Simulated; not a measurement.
**What LaH3 (model cell, started as ReO3 type) distorts into**

Which phase does LaH3 (model cell, started as ReO3 type) fall into along its unstable mode, and how much energy does it gain?

Method: DFT PBE, scalar-relativistic, plane waves, PAW.

The structure was built from a prototype and need not be the compound's stable phase.

**1. The structure**

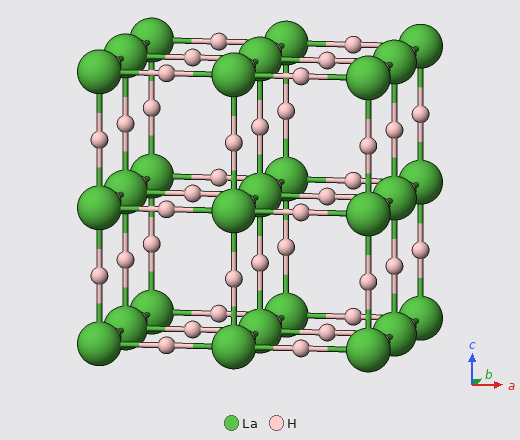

Start, viewed slightly off an axis; lanthanum green, hydrogen pink. 2×2×2 cells are drawn. Some periodic images of atoms are drawn too.

**2. The dispersion**

The cell comes from relaxations at this level that are not shown. Stability and thermal properties need the whole zone. Linear response on a 4×4×4 q mesh gives force constants as far as a supercell of that size would, and the tensors from the zone-centre run are typed in so that the long-range dipole term is interpolated apart.

Input file input.yaml:

```yaml
crystal:
  lattice:
    - [4.6307254112, 0.0, 0.0]
    - [0.0, 4.6307254112, 0.0]
    - [0.0, 0.0, 4.6307254112]
  atoms:
    - { symbol: La, position: [0.0, 0.0, 0.0] }
    - { symbol: H, position: [0.5, 0.0, 0.0] }
    - { symbol: H, position: [0.0, 0.5, 0.0] }
    - { symbol: H, position: [0.0, 0.0, 0.5] }
kpoints:
  mp_grid: { grid: [8, 8, 8] }
hamiltonian:
  xc: pbe
scf:
  occupations: { method: fixed }
output:
  eigenvalues: true
phonons:
  method: dfpt
  qmesh: [4, 4, 4]
  temperatures: { t_max: 1000, t_step: 50 }
  qpath:
    path:
      - [[0.0, 0.0, 0.0], [0.0, 0.5, 0.0], [0.5, 0.5, 0.0], [0.0, 0.0, 0.0], [0.5, 0.5, 0.5], [0.0, 0.5, 0.0]]
      - [[0.5, 0.5, 0.5], [0.5, 0.5, 0.0]]
    npoints: 10
  non_analytic_term:
    high_frequency_dielectric_tensor: [[3.1192, 0.0, 0.0], [0.0, 3.1192, 0.0], [0.0, 0.0, 3.1192]]
    born_effective_charges:
      - { species: La, tensor: [[3.2115, 0.0, 0.0], [0.0, 3.2115, 0.0], [0.0, 0.0, 3.2115]] }
      - { species: H, tensor: [[-1.8968, 0.0, 0.0], [0.0, -0.6573, 0.0], [0.0, 0.0, -0.6573]] }
      - { species: H, tensor: [[-0.6573, 0.0, 0.0], [0.0, -1.8968, 0.0], [0.0, 0.0, -0.6573]] }
      - { species: H, tensor: [[-0.6573, 0.0, 0.0], [0.0, -0.6573, 0.0], [0.0, 0.0, -1.8968]] }
    source: "zone-centre run at this cell"
```

The run is started by

```sh
> dft run input.yaml --threads 4 --pin off --max-ram 7168MiB --backend cpu --events-out ev --progress --plain --runs-dir out
```

Numbers of over 12 decimals in the logs are rounded to 6 here.

Log:

```text
Engine: dft, aarch64-unknown-linux-gnu
Pseudopotentials: kind: paw
Pseudopotential: La, paw, valence charge 11, recommended cutoff 420 eV (normal), La.paw
Pseudopotential: H, paw, valence charge 1, recommended cutoff 420 eV (normal), H.paw
Functional definition: PBE
  parameter kappa = 0.804
  parameter beta = 0.066725
  exchange = pbe_x(kappa = kappa, mu = beta*pi^2/3)
  correlation = pbe_c(beta = beta)
Crystal: 4 atoms, lattice volume = 99.300 Å³
Basis set: ecut = 420 eV, 1935 PW (Γ), exchange–correlation on 64×64×64 points (8 copies of the dense FFT grid, shifted against one another)
Bands: 11, of which v1, the nominal top of the filled ones, is band 7 counted from 1 (6 counted from 0)
Symmetry: 48 space group operations
k-points: 35 of 512
Non-local potential: La, projectors of the file, l = 0: 3, l = 1: 2, l = 2: 2, l = 3: 3
Non-local potential: H, projectors of the file, l = 0: 2, l = 1: 1
PAW form: soft (Blöchl's): semilocal exchange-correlation on the pseudo side does not see the compensation charge
PAW one-centre angular grid: La, 590 points (default); XC on 64 Gauss nodes
PAW one-centre angular grid: H, 110 points (default); XC on 64 Gauss nodes
Initial density: superposition of atomic densities (neutral atoms: chi_scale 0, normalization atom), corrected by the library's trained network
Initial wavefunctions: pseudopotential atomic-orbital guess
Functional: x = pbe(κ = 0.804, μ = 0.219515), c = pbe(β = 0.066725)
SCF iter   1: F=—  HF=-6298.239730 eV  |F-HF|=—  |Δ(HF+E_count)|=         —  Δρ=7.32e-3  dr2=6.16e-2  ethr=1.77e-3  ⟨swp⟩=3.1  Hψ=1838  notcnv=0  defer=2
preconditioner: auto → Resta (q_TF=auto, 1.968 Å⁻¹)  ε∞=5.1  [insulator: Δε(μ)=2.283 eV  Ē_g=4.520 eV  n_scr=18 (ndim 8)  ℏωp=9.1 eV  f_vac=0.145  ε∞_Penn≈5.1  vacuum switching on, ρ_ref=1.5e-3 e/Å³]
SCF iter   2: F=—  HF=-6298.223978 eV  |F-HF|=—  |Δ(HF+E_count)|=   1.58e-2  Δρ=2.84e-3  dr2=1.20e-2  ethr=4.40e-4  ⟨swp⟩=3.8  Hψ=1022  notcnv=0  defer=31
SCF iter   3: F=—  HF=-6298.222455 eV  |F-HF|=—  |Δ(HF+E_count)|=   1.52e-3  Δρ=8.46e-4  dr2=2.02e-3  ethr=8.54e-5  ⟨swp⟩=2.5  Hψ=598  notcnv=0  defer=46
SCF iter   4: F=—  HF=-6298.222664 eV  |F-HF|=—  |Δ(HF+E_count)|=   2.08e-4  Δρ=1.99e-4  dr2=7.90e-5  ethr=1.45e-5  ⟨swp⟩=2.7  Hψ=624  notcnv=0  defer=55
SCF iter   5: F=—  HF=-6298.222817 eV  |F-HF|=—  |Δ(HF+E_count)|=   1.54e-4  Δρ=6.40e-5  dr2=5.81e-6  ethr=5.64e-7  ⟨swp⟩=2.3  Hψ=654  notcnv=0  defer=56
SCF iter   6: F=—  HF=-6298.222834 eV  |F-HF|=—  |Δ(HF+E_count)|=   1.62e-5  Δρ=1.17e-5  dr2=2.56e-7  ethr=4.15e-8  ⟨swp⟩=2.5  Hψ=641  notcnv=0  defer=20
SCF iter   7: F=—  HF=-6298.222835 eV  |F-HF|=—  |Δ(HF+E_count)|=   1.16e-6  Δρ=2.93e-6  dr2=9.71e-9  ethr=1.83e-9  ⟨swp⟩=2.0  Hψ=497  notcnv=0  defer=1
SCF iter   8: F=—  HF=-6298.222835 eV  |F-HF|=—  |Δ(HF+E_count)|=   6.75e-8  Δρ=4.34e-7  dr2=2.35e-10  ethr=6.93e-11  ⟨swp⟩=2.0  Hψ=534  notcnv=0  defer=1
SCF iter   9: F=-6298.222835 eV  HF=-6298.222835 eV  |F-HF|=5.64e-11  |Δ(HF+E_count)|=   2.01e-9  Δρ=8.29e-8  dr2=5.71e-12  ethr=1.00e-12  ⟨swp⟩=5.6  Hψ=2469  notcnv=0
SCF 1 converged in 9 iterations: F = -6298.222835 eV  dr2 = 5.71e-12
  greatest PAW one-centre occupation: 0.973 electrons in one spin orbital (limit 2), on the La atom at site 0 (counted from 0), in its partial waves of l = 0
NSCF: frozen V_eff on 35 k-points
NSCF: frozen V_eff on 125 k-points
DFPT response loops at q = (0, 0, 0) (fractional): preconditioner auto → none (the input reference at scf.mixing.eps_inf says where Resta's filter doesn't serve); β = 0.50; Broyden in place of MSR1
NSCF: frozen V_eff on 400 k-points
DFPT response loops at q = (0, 0, 0.25) (fractional): mixed as the last ones told, above
NSCF: frozen V_eff on 250 k-points
DFPT response loops at q = (0, 0, -0.5) (fractional): mixed as the last ones told, above
NSCF: frozen V_eff on 640 k-points
DFPT response loops at q = (0, 0.25, 0.25) (fractional): mixed as the last ones told, above
NSCF: frozen V_eff on 400 k-points
DFPT response loops at q = (0, 0.25, -0.5) (fractional): mixed as the last ones told, above
NSCF: frozen V_eff on 250 k-points
DFPT response loops at q = (0, -0.5, -0.5) (fractional): mixed as the last ones told, above
NSCF: frozen V_eff on 1024 k-points
DFPT response loops at q = (0.25, 0.25, 0.25) (fractional): mixed as the last ones told, above
NSCF: frozen V_eff on 640 k-points
DFPT response loops at q = (0.25, 0.25, -0.5) (fractional): mixed as the last ones told, above
NSCF: frozen V_eff on 400 k-points
DFPT response loops at q = (0.25, -0.5, -0.5) (fractional): mixed as the last ones told, above
NSCF: frozen V_eff on 250 k-points
DFPT response loops at q = (-0.5, -0.5, -0.5) (fractional): mixed as the last ones told, above
SCF converged after 9 iterations
Free energy (F): -6298.222835 eV
Harris-Foulkes:  -6298.222835 eV  (|F-HF|=5.64e-11)
Internal energy: -6298.222835 eV  (E = F + TS)
E sigma→0 (E₀):  -6298.222835 eV
Fermi energy:    0.765090 eV
--- Per-component energies (eV) ---
  E_band       = -150.419345
  E_kinetic    = 229.224186
  E_local      = -731.428249  (includes V_loc(G=0)·N_el)
  E_nonlocal   = 101.055828
  E_hartree    = 248.618743
  E_xc         = -164.527509
  E_vxc        = -179.675630  (∫ρ·V_xc dr)
  E_paw        = -5418.868563  (= ΣΔE_a)
  E_vpaw       = -66.829240  (= ΣTr[D̂ρ^β])
  E_aug_tail   = -0.003717  (compensation charges beyond the density's cutoff)
  E_ewald      = -562.293553
  E_smearing   = -0.000000  (= −TS)
  E_closure    = 0.000000  (closes the sum)
  Σ components = -6298.222835   (vs F -6298.222835, Δ=0.00e0)
--- Band table (eV; the first three rows and the last of 35) ---
  k-point 0: bands = [... 3 lower, -14.3197, -1.8632, -1.2082, -1.2082, 3.9834, 3.9834, 3.9834, 4.0046]
  k-point 1: bands = [... 3 lower, -14.3185, -1.7712, -1.1973, -1.0607, 3.9757, 3.9858, 3.9871, 3.9871]
  k-point 2: bands = [... 3 lower, -14.3157, -1.6185, -1.1705, -0.5729, 3.9364, 3.9564, 3.9932, 3.9932]
  k-point 34: bands = [... 3 lower, -14.4902, 0.7651, 0.7651, 0.7651, 3.3175, 3.3175, 3.3175, 3.9511]
--- Phonons (Γ-DFPT): 3 representative perturbations + reference (Σ response iterations 9) ---
  ASR residual: 1.078e-4 → 0.000e0 eV/Å²; symmetrization residual: 1.083e-7 eV/Å²
  ASR residual per site (eV/Å²): 1.08e-4 1.49e-5 1.49e-5 1.49e-5
  Γ frequencies (cm⁻¹): -254.33 -254.33 -254.33 0.00 0.00 0.00 46.31 46.31 46.31 1140.25 1140.25 1140.25
--- Phonons (arbitrary-q DFPT): 10 irreducible q on the 4×4×4 mesh ---
  q = [0.0000, 0.0000, 0.0000] (star 1, of the zone-centre solve; hermiticity 4.53e-8, symmetrization 1.58e-12): -254.33 -254.33 -254.33 -0.00 0.00 0.00 46.31 46.31 46.31 1140.25 1140.25 1140.25
  q = [0.0000, 0.0000, 0.2500] (star 6, 7 solved perturbations in 1240 linear systems a pass and spin channel, the states on 200 of 512 k-point pairs; hermiticity 2.96e-8, symmetrization 1.66e-13): -204.23 -204.23 -189.46 -20.21 -20.21 79.09 224.70 224.70 403.22 1139.84 1139.84 1429.23
  q = [0.0000, 0.0000, -0.5000] (star 3, 7 solved perturbations in 775 linear systems a pass and spin channel, the states on 125 of 512 k-point pairs; hermiticity 2.73e-8, symmetrization 6.38e-10): -200.16 -200.16 -92.74 -28.21 -28.21 104.92 338.60 338.60 456.46 1139.42 1139.42 1470.03
  q = [0.0000, 0.2500, 0.2500] (star 12, 7 solved perturbations in 1960 linear systems a pass and spin channel, the states on 320 of 512 k-point pairs; hermiticity 4.23e-8, symmetrization 1.73e-14): -163.27 -29.14 49.23 79.02 154.37 157.65 200.97 237.03 480.61 1139.47 1254.51 1448.08
  q = [0.0000, 0.2500, -0.5000] (star 12, 12 solved perturbations on 200 of 512 k-point pairs; hermiticity 2.85e-8, symmetrization 1.09e-8): -43.80 -35.97 35.85 106.40 148.16 191.42 292.91 333.31 533.14 1139.09 1281.25 1482.53
  q = [0.0000, -0.5000, -0.5000] (star 3, 7 solved perturbations in 775 linear systems a pass and spin channel, the states on 125 of 512 k-point pairs; hermiticity 1.43e-8, symmetrization 5.11e-9): -40.24 92.48 92.48 136.80 259.61 259.61 327.94 327.94 581.88 1138.76 1340.81 1505.29
  q = [0.2500, 0.2500, 0.2500] (star 8, 3 solved perturbations in 1088 linear systems a pass and spin channel, the states on 512 of 512 k-point pairs; hermiticity 2.81e-8, symmetrization 4.43e-14): -148.79 12.80 12.80 88.25 88.25 91.66 382.44 382.44 493.80 1254.34 1254.34 1465.80
  q = [0.2500, 0.2500, -0.5000] (star 12, 7 solved perturbations in 1960 linear systems a pass and spin channel, the states on 320 of 512 k-point pairs; hermiticity 3.13e-8, symmetrization 3.22e-9): -88.99 14.25 84.52 87.04 107.01 182.46 398.87 464.19 533.56 1254.18 1295.80 1495.48
  q = [0.2500, -0.5000, -0.5000] (star 6, 7 solved perturbations in 1240 linear systems a pass and spin channel, the states on 200 of 512 k-point pairs; hermiticity 2.03e-8, symmetrization 1.33e-9): 82.64 90.56 90.56 133.40 142.98 142.98 480.93 480.93 566.29 1270.79 1340.73 1516.71
  q = [-0.5000, -0.5000, -0.5000] (star 1, 3 solved perturbations in 275 linear systems a pass and spin channel, the states on 125 of 512 k-point pairs; hermiticity 7.76e-9, symmetrization 3.87e-9): 121.10 121.10 121.10 129.91 129.91 129.91 550.23 550.23 550.23 1340.65 1340.65 1534.21
  sum rule: each row above includes the acoustic sum rule's correction from the zone centre's row sums; it moved no ω² by more than (2.00 cm⁻¹)²
  mesh force constants: q→R imaginary residual 4.02e-43; ASR residual 1.078e-4 → 0.000e0 eV/Å²; symmetrization residual 5.329e-15 eV/Å²
  interpolated dispersion: 63 rows × 12 modes
  density of states and harmonic sums: on the 16×16×16 q-mesh, interpolated from the force constants of a 4×4×4 supercell (with the dipole–dipole term of supplied tensors)
  largest difference from the sums on the solved wave vectors: F 1.02e-2 eV, S 1.62e-5 and C_V 6.70e-6 eV/K
  zero-point energy: 0.342837 eV/cell   skipped modes (ω ≤ 0): 325, of them read as no rigid motion or as one in doubt: 322 (1.875e0 modes/cell left out, lowest -254.33 cm⁻¹)   left out of the sums: 1.56e-1 of the cell's modes: C_V's classical limit lies that fraction below 3 k_B per atom; for a crystal, a wire or a layer, F and S can be off by more, and a phonons.interpolated_qmesh denser along its periods is the remedy for the sampling
```

Run time: 3.6 min. Hardware: 4 threads of Arm Neoverse V2, shared host; peak memory 1.5 GiB; 14 min of CPU time.

Numbers from this step:

| Item | Value |
| --- | --- |
| gap on the k-mesh | 2.199 eV |
| volume per atom | 24.82 Å³ |
| sum-rule residual before enforcement | 1.08e-4 eV/Å² |
| lowest frequency on the path | -254.3 cm⁻¹ |
| point group | m-3m |
| highest frequency on the path or at a solved wavevector | 1534 cm⁻¹ |
| highest optical mode at the zone centre (no LO-TO term) | 1140 cm⁻¹ |
| lowest optical zone-centre mode | -254.3 cm⁻¹ |
| lowest mode on the q mesh (acoustic modes at Γ apart) | -254.3 cm⁻¹ |

Frequencies (cm⁻¹) solved at each irreducible wavevector; negative means imaginary. Frequencies by wavevector, by row:

```
q in reciprocal lattice units  star  mode 1  mode 2  mode 3  mode 4  mode 10  mode 11  mode 12
                        0 0 0     1  -254.3  -254.3  -254.3       0     1140     1140     1140
                     0 0 0.25     6  -204.2  -204.2  -189.5   -20.2     1140     1140     1429
                     0 0 -0.5     3  -200.2  -200.2   -92.7   -28.2     1139     1139     1470
                  0 0.25 0.25    12  -163.3   -29.1    49.2      79     1140     1254     1448
                  0 0.25 -0.5    12   -43.8     -36    35.9   106.4     1139     1281     1482
                  0 -0.5 -0.5     3   -40.2    92.5    92.5   136.8     1139     1341     1505
               0.25 0.25 0.25     8  -148.8    12.8    12.8    88.2     1254     1254     1466
               0.25 0.25 -0.5    12     -89    14.2    84.5      87     1254     1296     1496
               0.25 -0.5 -0.5     6    82.6    90.6    90.6   133.4     1271     1341     1517
               -0.5 -0.5 -0.5     1   121.1   121.1   121.1   129.9     1341     1341     1534
```

Interpolated from a 4×4×4 q mesh, with the LO-TO term (at Γ the limit along the path; where Γ stands inside the path, tables give the limit on arrival). The phonon branches at the labelled points (cm⁻¹):

```
    point  branch 1  branch 2  branch 3  branch 4  branch 9  branch 10  branch 11  branch 12
        Γ      -254      -254      -254         0       321       1140       1140       1384
        X      -200      -200       -93       -28       456       1139       1139       1470
        M       -40        92        92       137       582       1139       1341       1505
        Γ      -254      -254      -254         0       321       1140       1140       1384
        R       121       121       121       130       550       1341       1341       1534
        X      -200      -200       -93       -28       456       1139       1139       1470
jump to R       121       121       121       130       550       1341       1341       1534
        M       -40        92        92       137       582       1139       1341       1505
```

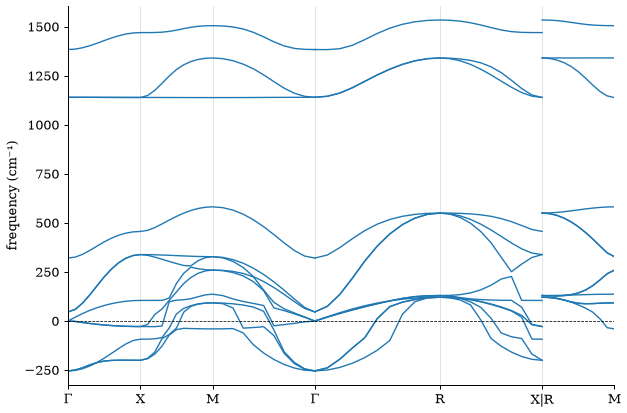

Phonon branches along the path.

Symmetry leaves 10 wavevectors to solve. The lowest mode among them, the acoustic zeros apart, lies at Γ and is imaginary, 254.3i cm⁻¹, so the energy falls along it.

**3. The mode frozen in, largest atomic shift 0 Å**

The mode followed lies at Γ with frequency 254.3i cm⁻¹ and is 3-fold degenerate, the softest among the wavevectors solved. At small amplitude the distorted cell has space group no. 155 by a symmetry search on the positions. The undistorted cell that holds it gives the zero of energy on the same k mesh.

input.yaml, the sections that differ from step 2:

```yaml
scf:
  occupations: { method: gaussian, width: 0.02 }
output:
  forces: true
  stress: true
  eigenvalues: true
# crystal, kpoints, hamiltonian: as in step 2
# phonons: removed
```

Log:

```text
[...]
Crystal: 4 atoms, lattice volume = 99.300 Å³
Basis set: ecut = 420 eV, 1935 PW (Γ), exchange–correlation on 64×64×64 points (8 copies of the dense FFT grid, shifted against one another)
Bands: 11, of which v1, the nominal top of the filled ones, is band 7 counted from 1 (6 counted from 0)
Symmetry: 48 space group operations
[...]
k-points: 35 of 512
[...]
--- Band table (eV; the first three rows and the last of 35) ---
  k-point 0: bands = [... 3 lower, -14.3197, -1.8631, -1.2082, -1.2082, 3.9835, 3.9835, 3.9835, 4.0046]
  k-point 1: bands = [... 3 lower, -14.3185, -1.7711, -1.1972, -1.0606, 3.9757, 3.9858, 3.9871, 3.9871]
  k-point 2: bands = [... 3 lower, -14.3157, -1.6184, -1.1705, -0.5729, 3.9364, 3.9564, 3.9932, 3.9932]
  k-point 34: bands = [... 3 lower, -14.4902, 0.7651, 0.7651, 0.7651, 3.3176, 3.3176, 3.3176, 3.9512]
[key lines of the parts left out:]
SCF converged after 7 iterations
Free energy (F): -6298.222835 eV
Fermi energy:    1.864364 eV
P = ⅓ Tr σ = -0.0038 GPa (-0.038 kbar)
```

It took 0.65 s on 4 threads; peak memory 0.37 GiB.

Numbers from this step:

| Property | Result |
| --- | --- |
| pressure | -0.003839 GPa |
| energy from the undistorted cell | 0 meV/atom |

At this level the gap is 2.20 eV on the k-mesh of the self-consistent run, which can miss the band edges.

**4. The mode frozen in, largest atomic shift 0.32 Å**

The atoms are moved along the unstable eigenvector, the largest shift by 0.32 Å, with the cell fixed.

input.yaml, the sections that differ from step 3:

```yaml
crystal:
  lattice:
    - [4.6307254112, 0.0, 0.0]
    - [0.0, 4.6307254112, 0.0]
    - [0.0, 0.0, 4.6307254112]
  atoms:
    - { symbol: La, position: [0.0, 0.0, 0.0] }
    - { symbol: H, position: [0.5, -0.0488636552, 0.0488636552] }
    - { symbol: H, position: [-0.0488636552, 0.5, -0.0488636552] }
    - { symbol: H, position: [0.0488636552, 0.0488636552, 0.5] }
# kpoints, hamiltonian, scf, output: as in step 3
```

Log:

```text
[...]
Crystal: 4 atoms, lattice volume = 99.300 Å³
Basis set: ecut = 420 eV, 1935 PW (Γ), exchange–correlation on 64×64×64 points (8 copies of the dense FFT grid, shifted against one another)
Bands: 11, of which v1, the nominal top of the filled ones, is band 7 counted from 1 (6 counted from 0)
Symmetry: 6 space group operations
[...]
k-points: 65 of 512 (time reversal used)
[...]
--- Band table (eV; the first three rows and the last of 65) ---
  k-point 0: bands = [... 3 lower, -14.3924, -1.8746, -1.0639, -1.0639, 3.8521, 3.8677, 3.8677, 3.8918]
  k-point 1: bands = [... 3 lower, -14.3923, -1.7803, -1.0566, -0.9279, 3.8483, 3.8651, 3.8718, 3.8793]
  k-point 2: bands = [... 3 lower, -14.3896, -1.6058, -1.0303, -0.5013, 3.8241, 3.8428, 3.8754, 3.8783]
  k-point 64: bands = [... 3 lower, -14.5512, 0.5323, 0.5323, 0.8562, 3.3084, 3.4744, 3.4744, 3.8329]
[key lines of the parts left out:]
SCF converged after 7 iterations
Free energy (F): -6298.241518 eV
Fermi energy:    1.971588 eV
P = ⅓ Tr σ = -1.0125 GPa (-10.125 kbar)
```

Wall time 1.6 s (4 threads); peak memory 0.43 GiB.

This step gave:

| Item | Value |
| --- | --- |
| pressure | -1.012 GPa |
| gap on the k-mesh | 2.231 eV |
| energy from the undistorted cell | -4.671 meV/atom |

The energy, extrapolated to zero smearing, is -4.67 meV/atom against the undistorted cell.

The run ends at a pressure of -1.01 GPa, with forces up to 0.0052 eV/Å.

**5. Energy along the mode, all amplitudes (two of the runs are shown above)**

An imaginary frequency means negative curvature, so the energy should fall and then rise again as anharmonic terms take over.

This step gave:

| Item | Value |
| --- | --- |
| depth at the lowest point sampled | 4.671 meV/atom |
| largest atomic shift at that point | 0.32 Å |

Energy from the parent against largest atomic shift:

```
largest atomic shift (Å)  energy from the parent (meV/atom)
                   0.000                                  0
                   0.040                             -0.143
                   0.080                             -0.556
                   0.140                              -1.58
                   0.220                              -3.27
                   0.320                              -4.67
                   0.450                              -2.14
                   0.600                               12.1
```

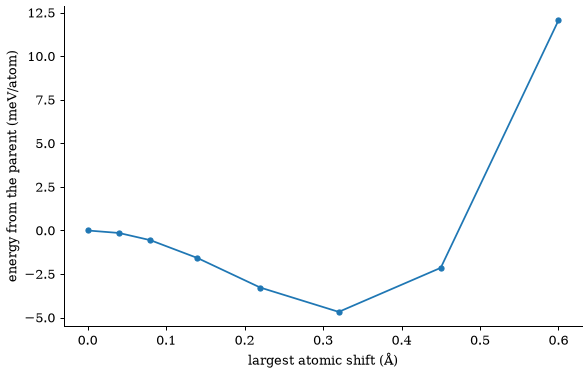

Energy from the parent, plotted against largest atomic shift.

Displacement at unit largest shift by atom:

```
atom   x (Å)   y (Å)   z (Å)   size
 La1   0.000   0.000   0.000  0.000
  H2   0.000  -0.707   0.707  1.000
  H3  -0.707   0.000  -0.707  1.000
  H4   0.707   0.707   0.000  1.000
```

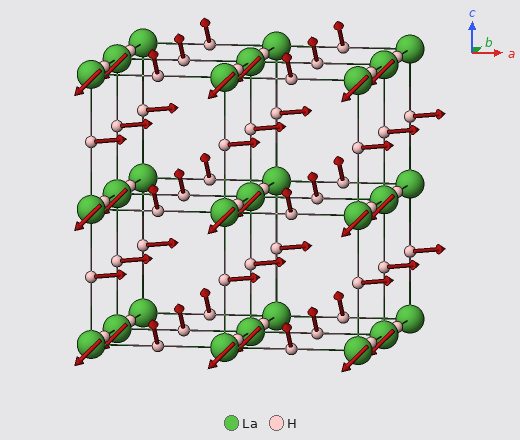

Displacement at unit largest shift as arrows, the longest 1.000 Å. 2×2×2 cells are drawn. Some periodic images of atoms are drawn too.

The lowest of the steps tried is at 0.32 Å, 4.67 meV/atom below the parent; the bottom of the well need not coincide with a step.

(Continued in part 2 of 3.)

[Logs are printed without paths, hosts, clocks, repeated set-up lines and the standing remarks that a program may print on its own settings, such as how far it seeks lower states.]

[Hosts, paths, dates, database ids (printed as entryN), source tags and the programs' standing remarks are cut or masked in the printed files.]
